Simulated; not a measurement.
## Molecular dynamics of C$_{2}$H$_{6}$ClFSi (part 1 of 3)

System: C$_{2}$H$_{6}$ClFSi, SMILES FC(Cl)C[SiH3].
Method: RKS BLYP/STO-3G.

It belongs to a series of runs on one base structure; here: dynamics from the start.

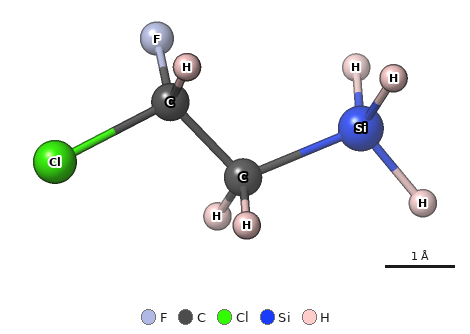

The starting structure (ball-and-stick view, seen at a tilt). Bond lengths as drawn: C–C 1.58 Å, C–Cl 1.95 Å, C–F 1.39 Å, C–H 1.11 to 1.13 Å, C–Si 1.91 Å and H–Si 1.45 Å.

Input
```yaml
crystal:
  periodic: [false, false, false]
  atoms:
    - { symbol: F, position_ang: [-0.268118, 0.138355, 2.08691] }
    - { symbol: C, position_ang: [0.653082, -0.35647, 1.168003] }
    - { symbol: Cl, position_ang: [1.390609, -2.025557, 1.845929] }
    - { symbol: C, position_ang: [0.024089, -0.62536, -0.257196] }
    - { symbol: Si, position_ang: [-0.704611, 0.941598, -1.063909] }
    - { symbol: H, position_ang: [1.564539, 0.310938, 1.109309] }
    - { symbol: H, position_ang: [0.828088, -1.045801, -0.894833] }
    - { symbol: H, position_ang: [-0.756866, -1.406026, -0.154122] }
    - { symbol: H, position_ang: [-1.781747, 1.469183, -0.241988] }
    - { symbol: H, position_ang: [0.335705, 1.94887, -1.199004] }
    - { symbol: H, position_ang: [-1.219368, 0.593369, -2.378399] }
basis:
  gaussian: { orbitals: STO-3G }
hamiltonian:
  xc: blyp
md:
  timestep: 0.5
  n_steps: 400
  ensemble: nve
  temperature: 700.0
  initial_velocities: maxwell_boltzmann
  seed: 163328
  masses: [{ species: H, mass: 10.0 }]
scf:
  lower_state_search: "off"
```

Command:
```bash
dft run input.yaml --threads 1 --pin off --max-ram 2048MiB --backend cpu --events-out ev --progress --plain --runs-dir out
```

What the program printed
```
Engine: dft, x86_64-unknown-linux-gnu
Functional definition: BLYP
  parameter beta = 0.0042
  parameter a = 0.04918
  parameter b = 0.132
  parameter c = 0.2533
  parameter d = 0.349
  exchange = b88_x(beta = beta)
  correlation = lyp_c(a = a, b = b, c = c, d = d)
these checks for a lower state are left out or cut short: stability, starts, cluster_reference, orbital_swaps, neighbouring_geometries, increment
545 factors; integrals over basis functions are off by at most 1.4e-5 eV
mean field evaluation 1: about -24989.0493 eV, gradient 2.7e1 eV
mean field evaluation 2: about -24984.8455 eV, gradient 4.4e1 eV
mean field evaluation 4: about -24991.8023 eV, gradient 1.2e0 eV
mean field evaluation 8: about -24991.7031 eV, gradient 3.1e-2 eV
mean field evaluation 16: about -24991.7031 eV, gradient 4.4e-6 eV
mean field -24991.70312360 eV, -918.4281498075 hartree, gradient 4.4e-6 eV, S^2 0.000000; 0 other end points of the search recorded, 0 dependent functions left out
the calculation of the forces begins
reference -24991.70338510 eV, -918.4281594176 hartree; 29, 29 occupied and 10, 10 virtual orbitals, 545 factors
md step     0: t =     0.00 fs  T =   700.0 K  F+E_penalty+E_count = -24991.70312360 eV  E_kin = 0.814338 eV  conserved = -24990.88878561 eV  (14 SCF iters)
these checks for a lower state are left out or cut short: stability, starts, cluster_reference, orbital_swaps, neighbouring_geometries, increment
545 factors; integrals over basis functions are off by at most 1.4e-5 eV
mean field -24991.69924508 eV, -918.4280072743 hartree, gradient 2.4e-6 eV, S^2 0.000000; 0 other end points of the search recorded, 0 dependent functions left out
the calculation of the forces begins
reference -24991.69950667 eV, -918.4280168878 hartree; 29, 29 occupied and 10, 10 virtual orbitals, 545 factors
md step     1: t =     0.50 fs  T =   696.7 K  F+E_penalty+E_count = -24991.69924508 eV  E_kin = 0.810470 eV  conserved = -24990.88877461 eV  (19 SCF iters)
[... from here on the SCF iterations and repeated set-up lines of each step are left out, up to the last step ...]
md step     2: t =     1.00 fs  T =   686.8 K  F+E_penalty+E_count = -24991.68777548 eV  E_kin = 0.799036 eV  conserved = -24990.88873935 eV  (19 SCF iters)
md step     3: t =     1.50 fs  T =   671.0 K  F+E_penalty+E_count = -24991.66928434 eV  E_kin = 0.780604 eV  conserved = -24990.88868062 eV  (19 SCF iters)
md step     4: t =     2.00 fs  T =   649.9 K  F+E_penalty+E_count = -24991.64470872 eV  E_kin = 0.756107 eV  conserved = -24990.88860209 eV  (13 SCF iters)
md step     5: t =     2.50 fs  T =   624.8 K  F+E_penalty+E_count = -24991.61530582 eV  E_kin = 0.726797 eV  conserved = -24990.88850893 eV  (13 SCF iters)
md step     6: t =     3.00 fs  T =   596.7 K  F+E_penalty+E_count = -24991.58257899 eV  E_kin = 0.694174 eV  conserved = -24990.88840472 eV  (13 SCF iters)
md step     7: t =     3.50 fs  T =   567.2 K  F+E_penalty+E_count = -24991.54818993 eV  E_kin = 0.659892 eV  conserved = -24990.88829794 eV  (12 SCF iters)
md step     8: t =     4.00 fs  T =   537.8 K  F+E_penalty+E_count = -24991.51384090 eV  E_kin = 0.625645 eV  conserved = -24990.88819558 eV  (12 SCF iters)
md step     9: t =     4.50 fs  T =   509.8 K  F+E_penalty+E_count = -24991.48115674 eV  E_kin = 0.593051 eV  conserved = -24990.88810554 eV  (12 SCF iters)
md step    10: t =     5.00 fs  T =   484.4 K  F+E_penalty+E_count = -24991.45156433 eV  E_kin = 0.563530 eV  conserved = -24990.88803403 eV  (12 SCF iters)
md step    11: t =     5.50 fs  T =   462.6 K  F+E_penalty+E_count = -24991.42619071 eV  E_kin = 0.538204 eV  conserved = -24990.88798694 eV  (13 SCF iters)
md step    12: t =     6.00 fs  T =   445.1 K  F+E_penalty+E_count = -24991.40578252 eV  E_kin = 0.517816 eV  conserved = -24990.88796640 eV  (13 SCF iters)
md step    13: t =     6.50 fs  T =   432.1 K  F+E_penalty+E_count = -24991.39066584 eV  E_kin = 0.502693 eV  conserved = -24990.88797252 eV  (13 SCF iters)
md step    14: t =     7.00 fs  T =   423.6 K  F+E_penalty+E_count = -24991.38074297 eV  E_kin = 0.492740 eV  conserved = -24990.88800310 eV  (13 SCF iters)
md step    15: t =     7.50 fs  T =   419.0 K  F+E_penalty+E_count = -24991.37552794 eV  E_kin = 0.487474 eV  conserved = -24990.88805373 eV  (12 SCF iters)
md step    16: t =     8.00 fs  T =   417.8 K  F+E_penalty+E_count = -24991.37421465 eV  E_kin = 0.486096 eV  conserved = -24990.88811853 eV  (12 SCF iters)
md step    17: t =     8.50 fs  T =   419.1 K  F+E_penalty+E_count = -24991.37576757 eV  E_kin = 0.487576 eV  conserved = -24990.88819107 eV  (12 SCF iters)
md step    18: t =     9.00 fs  T =   421.9 K  F+E_penalty+E_count = -24991.37902279 eV  E_kin = 0.490758 eV  conserved = -24990.88826496 eV  (12 SCF iters)
md step    19: t =     9.50 fs  T =   425.0 K  F+E_penalty+E_count = -24991.38278931 eV  E_kin = 0.494454 eV  conserved = -24990.88833500 eV  (13 SCF iters)
md step    20: t =    10.00 fs  T =   427.7 K  F+E_penalty+E_count = -24991.38593764 eV  E_kin = 0.497542 eV  conserved = -24990.88839560 eV  (13 SCF iters)
md step    21: t =    10.50 fs  T =   429.0 K  F+E_penalty+E_count = -24991.38747702 eV  E_kin = 0.499033 eV  conserved = -24990.88844390 eV  (13 SCF iters)
md step    22: t =    11.00 fs  T =   428.2 K  F+E_penalty+E_count = -24991.38660790 eV  E_kin = 0.498130 eV  conserved = -24990.88847788 eV  (13 SCF iters)
md step    23: t =    11.50 fs  T =   424.9 K  F+E_penalty+E_count = -24991.38275651 eV  E_kin = 0.494260 eV  conserved = -24990.88849669 eV  (13 SCF iters)
md step    24: t =    12.00 fs  T =   418.7 K  F+E_penalty+E_count = -24991.37558986 eV  E_kin = 0.487090 eV  conserved = -24990.88850027 eV  (13 SCF iters)
md step    25: t =    12.50 fs  T =   409.6 K  F+E_penalty+E_count = -24991.36501549 eV  E_kin = 0.476525 eV  conserved = -24990.88849010 eV  (13 SCF iters)
md step    26: t =    13.00 fs  T =   397.7 K  F+E_penalty+E_count = -24991.35116575 eV  E_kin = 0.462698 eV  conserved = -24990.88846750 eV  (13 SCF iters)
md step    27: t =    13.50 fs  T =   383.3 K  F+E_penalty+E_count = -24991.33437441 eV  E_kin = 0.445940 eV  conserved = -24990.88843448 eV  (13 SCF iters)
md step    28: t =    14.00 fs  T =   366.8 K  F+E_penalty+E_count = -24991.31514484 eV  E_kin = 0.426751 eV  conserved = -24990.88839339 eV  (13 SCF iters)
md step    29: t =    14.50 fs  T =   348.8 K  F+E_penalty+E_count = -24991.29411310 eV  E_kin = 0.405766 eV  conserved = -24990.88834662 eV  (13 SCF iters)
md step    30: t =    15.00 fs  T =   329.8 K  F+E_penalty+E_count = -24991.27200877 eV  E_kin = 0.383712 eV  conserved = -24990.88829690 eV  (13 SCF iters)
md step    31: t =    15.50 fs  T =   310.6 K  F+E_penalty+E_count = -24991.24961283 eV  E_kin = 0.361367 eV  conserved = -24990.88824605 eV  (13 SCF iters)
md step    32: t =    16.00 fs  T =   291.9 K  F+E_penalty+E_count = -24991.22771929 eV  E_kin = 0.339522 eV  conserved = -24990.88819758 eV  (13 SCF iters)
md step    33: t =    16.50 fs  T =   274.2 K  F+E_penalty+E_count = -24991.20709228 eV  E_kin = 0.318939 eV  conserved = -24990.88815327 eV  (14 SCF iters)
md step    34: t =    17.00 fs  T =   258.1 K  F+E_penalty+E_count = -24991.18843084 eV  E_kin = 0.300316 eV  conserved = -24990.88811503 eV  (14 SCF iters)
md step    35: t =    17.50 fs  T =   244.3 K  F+E_penalty+E_count = -24991.17233553 eV  E_kin = 0.284251 eV  conserved = -24990.88808497 eV  (13 SCF iters)
md step    36: t =    18.00 fs  T =   233.1 K  F+E_penalty+E_count = -24991.15927866 eV  E_kin = 0.271214 eV  conserved = -24990.88806428 eV  (13 SCF iters)
md step    37: t =    18.50 fs  T =   224.8 K  F+E_penalty+E_count = -24991.14958251 eV  E_kin = 0.261528 eV  conserved = -24990.88805415 eV  (13 SCF iters)
md step    38: t =    19.00 fs  T =   219.5 K  F+E_penalty+E_count = -24991.14340264 eV  E_kin = 0.255348 eV  conserved = -24990.88805496 eV  (13 SCF iters)
md step    39: t =    19.50 fs  T =   217.2 K  F+E_penalty+E_count = -24991.14072050 eV  E_kin = 0.252654 eV  conserved = -24990.88806674 eV  (13 SCF iters)
md step    40: t =    20.00 fs  T =   217.7 K  F+E_penalty+E_count = -24991.14134409 eV  E_kin = 0.253255 eV  conserved = -24990.88808912 eV  (13 SCF iters)
md step    41: t =    20.50 fs  T =   220.7 K  F+E_penalty+E_count = -24991.14491704 eV  E_kin = 0.256796 eV  conserved = -24990.88812055 eV  (13 SCF iters)
md step    42: t =    21.00 fs  T =   225.9 K  F+E_penalty+E_count = -24991.15093853 eV  E_kin = 0.262779 eV  conserved = -24990.88815915 eV  (13 SCF iters)
md step    43: t =    21.50 fs  T =   232.6 K  F+E_penalty+E_count = -24991.15879222 eV  E_kin = 0.270589 eV  conserved = -24990.88820347 eV  (13 SCF iters)
md step    44: t =    22.00 fs  T =   240.3 K  F+E_penalty+E_count = -24991.16778068 eV  E_kin = 0.279530 eV  conserved = -24990.88825052 eV  (13 SCF iters)
md step    45: t =    22.50 fs  T =   248.3 K  F+E_penalty+E_count = -24991.17717003 eV  E_kin = 0.288873 eV  conserved = -24990.88829688 eV  (13 SCF iters)
md step    46: t =    23.00 fs  T =   256.1 K  F+E_penalty+E_count = -24991.18623938 eV  E_kin = 0.297900 eV  conserved = -24990.88833954 eV  (13 SCF iters)
md step    47: t =    23.50 fs  T =   263.0 K  F+E_penalty+E_count = -24991.19433151 eV  E_kin = 0.305956 eV  conserved = -24990.88837518 eV  (13 SCF iters)
md step    48: t =    24.00 fs  T =   268.6 K  F+E_penalty+E_count = -24991.20090473 eV  E_kin = 0.312504 eV  conserved = -24990.88840110 eV  (13 SCF iters)
md step    49: t =    24.50 fs  T =   272.6 K  F+E_penalty+E_count = -24991.20557869 eV  E_kin = 0.317164 eV  conserved = -24990.88841424 eV  (13 SCF iters)
md step    50: t =    25.00 fs  T =   274.9 K  F+E_penalty+E_count = -24991.20817452 eV  E_kin = 0.319762 eV  conserved = -24990.88841291 eV  (13 SCF iters)
md step    51: t =    25.50 fs  T =   275.4 K  F+E_penalty+E_count = -24991.20874051 eV  E_kin = 0.320344 eV  conserved = -24990.88839680 eV  (13 SCF iters)
md step    52: t =    26.00 fs  T =   274.4 K  F+E_penalty+E_count = -24991.20755992 eV  E_kin = 0.319194 eV  conserved = -24990.88836637 eV  (13 SCF iters)
md step    53: t =    26.50 fs  T =   272.3 K  F+E_penalty+E_count = -24991.20513997 eV  E_kin = 0.316816 eV  conserved = -24990.88832399 eV  (13 SCF iters)
md step    54: t =    27.00 fs  T =   269.8 K  F+E_penalty+E_count = -24991.20217571 eV  E_kin = 0.313903 eV  conserved = -24990.88827271 eV  (13 SCF iters)
md step    55: t =    27.50 fs  T =   267.6 K  F+E_penalty+E_count = -24991.19949439 eV  E_kin = 0.311277 eV  conserved = -24990.88821762 eV  (13 SCF iters)
md step    56: t =    28.00 fs  T =   266.3 K  F+E_penalty+E_count = -24991.19797809 eV  E_kin = 0.309814 eV  conserved = -24990.88816443 eV  (13 SCF iters)
md step    57: t =    28.50 fs  T =   266.8 K  F+E_penalty+E_count = -24991.19847494 eV  E_kin = 0.310356 eV  conserved = -24990.88811893 eV  (13 SCF iters)
md step    58: t =    29.00 fs  T =   269.6 K  F+E_penalty+E_count = -24991.20170786 eV  E_kin = 0.313621 eV  conserved = -24990.88808654 eV  (13 SCF iters)
md step    59: t =    29.50 fs  T =   275.2 K  F+E_penalty+E_count = -24991.20819122 eV  E_kin = 0.320120 eV  conserved = -24990.88807129 eV  (13 SCF iters)
md step    60: t =    30.00 fs  T =   283.7 K  F+E_penalty+E_count = -24991.21816825 eV  E_kin = 0.330093 eV  conserved = -24990.88807537 eV  (13 SCF iters)
md step    61: t =    30.50 fs  T =   295.3 K  F+E_penalty+E_count = -24991.23157780 eV  E_kin = 0.343479 eV  conserved = -24990.88809865 eV  (12 SCF iters)
md step    62: t =    31.00 fs  T =   309.4 K  F+E_penalty+E_count = -24991.24805617 eV  E_kin = 0.359917 eV  conserved = -24990.88813875 eV  (13 SCF iters)
md step    63: t =    31.50 fs  T =   325.6 K  F+E_penalty+E_count = -24991.26697284 eV  E_kin = 0.378783 eV  conserved = -24990.88819024 eV  (13 SCF iters)
md step    64: t =    32.00 fs  T =   343.2 K  F+E_penalty+E_count = -24991.28750121 eV  E_kin = 0.399252 eV  conserved = -24990.88824955 eV  (13 SCF iters)
md step    65: t =    32.50 fs  T =   361.4 K  F+E_penalty+E_count = -24991.30869895 eV  E_kin = 0.420389 eV  conserved = -24990.88831020 eV  (13 SCF iters)
md step    66: t =    33.00 fs  T =   379.3 K  F+E_penalty+E_count = -24991.32960380 eV  E_kin = 0.441238 eV  conserved = -24990.88836626 eV  (13 SCF iters)
md step    67: t =    33.50 fs  T =   396.2 K  F+E_penalty+E_count = -24991.34932178 eV  E_kin = 0.460908 eV  conserved = -24990.88841333 eV  (13 SCF iters)
md step    68: t =    34.00 fs  T =   411.4 K  F+E_penalty+E_count = -24991.36709815 eV  E_kin = 0.478650 eV  conserved = -24990.88844778 eV  (13 SCF iters)
md step    69: t =    34.50 fs  T =   424.6 K  F+E_penalty+E_count = -24991.38236836 eV  E_kin = 0.493900 eV  conserved = -24990.88846814 eV  (13 SCF iters)
md step    70: t =    35.00 fs  T =   435.2 K  F+E_penalty+E_count = -24991.39478296 eV  E_kin = 0.506308 eV  conserved = -24990.88847518 eV  (13 SCF iters)
md step    71: t =    35.50 fs  T =   443.3 K  F+E_penalty+E_count = -24991.40420676 eV  E_kin = 0.515737 eV  conserved = -24990.88846985 eV  (13 SCF iters)
md step    72: t =    36.00 fs  T =   448.9 K  F+E_penalty+E_count = -24991.41070154 eV  E_kin = 0.522247 eV  conserved = -24990.88845434 eV  (13 SCF iters)
md step    73: t =    36.50 fs  T =   452.2 K  F+E_penalty+E_count = -24991.41449357 eV  E_kin = 0.526062 eV  conserved = -24990.88843143 eV  (13 SCF iters)
md step    74: t =    37.00 fs  T =   453.5 K  F+E_penalty+E_count = -24991.41593303 eV  E_kin = 0.527530 eV  conserved = -24990.88840316 eV  (13 SCF iters)
md step    75: t =    37.50 fs  T =   453.1 K  F+E_penalty+E_count = -24991.41545472 eV  E_kin = 0.527082 eV  conserved = -24990.88837261 eV  (13 SCF iters)
md step    76: t =    38.00 fs  T =   451.5 K  F+E_penalty+E_count = -24991.41353743 eV  E_kin = 0.525196 eV  conserved = -24990.88834164 eV  (12 SCF iters)
md step    77: t =    38.50 fs  T =   449.0 K  F+E_penalty+E_count = -24991.41067160 eV  E_kin = 0.522360 eV  conserved = -24990.88831159 eV  (13 SCF iters)
md step    78: t =    39.00 fs  T =   446.2 K  F+E_penalty+E_count = -24991.40733325 eV  E_kin = 0.519049 eV  conserved = -24990.88828390 eV  (13 SCF iters)
md step    79: t =    39.50 fs  T =   443.3 K  F+E_penalty+E_count = -24991.40396279 eV  E_kin = 0.515703 eV  conserved = -24990.88825932 eV  (13 SCF iters)
md step    80: t =    40.00 fs  T =   440.7 K  F+E_penalty+E_count = -24991.40095068 eV  E_kin = 0.512712 eV  conserved = -24990.88823890 eV  (13 SCF iters)
md step    81: t =    40.50 fs  T =   438.7 K  F+E_penalty+E_count = -24991.39862475 eV  E_kin = 0.510402 eV  conserved = -24990.88822276 eV  (13 SCF iters)
md step    82: t =    41.00 fs  T =   437.6 K  F+E_penalty+E_count = -24991.39724221 eV  E_kin = 0.509031 eV  conserved = -24990.88821150 eV  (13 SCF iters)
md step    83: t =    41.50 fs  T =   437.3 K  F+E_penalty+E_count = -24991.39698094 eV  E_kin = 0.508775 eV  conserved = -24990.88820555 eV  (13 SCF iters)
md step    84: t =    42.00 fs  T =   438.2 K  F+E_penalty+E_count = -24991.39793241 eV  E_kin = 0.509727 eV  conserved = -24990.88820541 eV  (13 SCF iters)
md step    85: t =    42.50 fs  T =   440.0 K  F+E_penalty+E_count = -24991.40009480 eV  E_kin = 0.511884 eV  conserved = -24990.88821124 eV  (13 SCF iters)
md step    86: t =    43.00 fs  T =   442.8 K  F+E_penalty+E_count = -24991.40336869 eV  E_kin = 0.515145 eV  conserved = -24990.88822345 eV  (13 SCF iters)
md step    87: t =    43.50 fs  T =   446.4 K  F+E_penalty+E_count = -24991.40755398 eV  E_kin = 0.519312 eV  conserved = -24990.88824169 eV  (13 SCF iters)
md step    88: t =    44.00 fs  T =   450.5 K  F+E_penalty+E_count = -24991.41235364 eV  E_kin = 0.524087 eV  conserved = -24990.88826632 eV  (13 SCF iters)
md step    89: t =    44.50 fs  T =   454.8 K  F+E_penalty+E_count = -24991.41737848 eV  E_kin = 0.529083 eV  conserved = -24990.88829536 eV  (13 SCF iters)
md step    90: t =    45.00 fs  T =   458.9 K  F+E_penalty+E_count = -24991.42216555 eV  E_kin = 0.533838 eV  conserved = -24990.88832799 eV  (13 SCF iters)
md step    91: t =    45.50 fs  T =   462.3 K  F+E_penalty+E_count = -24991.42619833 eV  E_kin = 0.537836 eV  conserved = -24990.88836231 eV  (13 SCF iters)
md step    92: t =    46.00 fs  T =   464.6 K  F+E_penalty+E_count = -24991.42893769 eV  E_kin = 0.540542 eV  conserved = -24990.88839602 eV  (13 SCF iters)
md step    93: t =    46.50 fs  T =   465.4 K  F+E_penalty+E_count = -24991.42985876 eV  E_kin = 0.541432 eV  conserved = -24990.88842642 eV  (13 SCF iters)
md step    94: t =    47.00 fs  T =   464.2 K  F+E_penalty+E_count = -24991.42849360 eV  E_kin = 0.540042 eV  conserved = -24990.88845113 eV  (13 SCF iters)
md step    95: t =    47.50 fs  T =   460.7 K  F+E_penalty+E_count = -24991.42447369 eV  E_kin = 0.536007 eV  conserved = -24990.88846684 eV  (13 SCF iters)
md step    96: t =    48.00 fs  T =   454.8 K  F+E_penalty+E_count = -24991.41757384 eV  E_kin = 0.529102 eV  conserved = -24990.88847150 eV  (13 SCF iters)
md step    97: t =    48.50 fs  T =   446.4 K  F+E_penalty+E_count = -24991.40774647 eV  E_kin = 0.519283 eV  conserved = -24990.88846336 eV  (13 SCF iters)
md step    98: t =    49.00 fs  T =   435.6 K  F+E_penalty+E_count = -24991.39514619 eV  E_kin = 0.506704 eV  conserved = -24990.88844193 eV  (13 SCF iters)
md step    99: t =    49.50 fs  T =   422.7 K  F+E_penalty+E_count = -24991.38013720 eV  E_kin = 0.491729 eV  conserved = -24990.88840774 eV  (13 SCF iters)
md step   100: t =    50.00 fs  T =   408.2 K  F+E_penalty+E_count = -24991.36328183 eV  E_kin = 0.474919 eV  conserved = -24990.88836280 eV  (13 SCF iters)
md step   101: t =    50.50 fs  T =   392.8 K  F+E_penalty+E_count = -24991.34530756 eV  E_kin = 0.456997 eV  conserved = -24990.88831058 eV  (13 SCF iters)
md step   102: t =    51.00 fs  T =   377.2 K  F+E_penalty+E_count = -24991.32705298 eV  E_kin = 0.438797 eV  conserved = -24990.88825556 eV  (13 SCF iters)
md step   103: t =    51.50 fs  T =   362.1 K  F+E_penalty+E_count = -24991.30939732 eV  E_kin = 0.421194 eV  conserved = -24990.88820286 eV  (13 SCF iters)
md step   104: t =    52.00 fs  T =   348.2 K  F+E_penalty+E_count = -24991.29317956 eV  E_kin = 0.405022 eV  conserved = -24990.88815779 eV  (13 SCF iters)
md step   105: t =    52.50 fs  T =   336.1 K  F+E_penalty+E_count = -24991.27911596 eV  E_kin = 0.390991 eV  conserved = -24990.88812509 eV  (13 SCF iters)
md step   106: t =    53.00 fs  T =   326.3 K  F+E_penalty+E_count = -24991.26772639 eV  E_kin = 0.379618 eV  conserved = -24990.88810843 eV  (13 SCF iters)
md step   107: t =    53.50 fs  T =   319.1 K  F+E_penalty+E_count = -24991.25927873 eV  E_kin = 0.371169 eV  conserved = -24990.88810952 eV  (13 SCF iters)
md step   108: t =    54.00 fs  T =   314.3 K  F+E_penalty+E_count = -24991.25376057 eV  E_kin = 0.365632 eV  conserved = -24990.88812834 eV  (13 SCF iters)
md step   109: t =    54.50 fs  T =   311.8 K  F+E_penalty+E_count = -24991.25088113 eV  E_kin = 0.362718 eV  conserved = -24990.88816271 eV  (13 SCF iters)
md step   110: t =    55.00 fs  T =   311.1 K  F+E_penalty+E_count = -24991.25010526 eV  E_kin = 0.361897 eV  conserved = -24990.88820872 eV  (14 SCF iters)
```

Cost: the BLYP/STO-3G dynamics run behind this (11 atoms in its input) took 5.8 min on one thread of Intel Xeon 6975P-C (Granite Rapids), with a peak memory of 0.1 GiB. The host was shared, so the time is rough. The program was a development build.
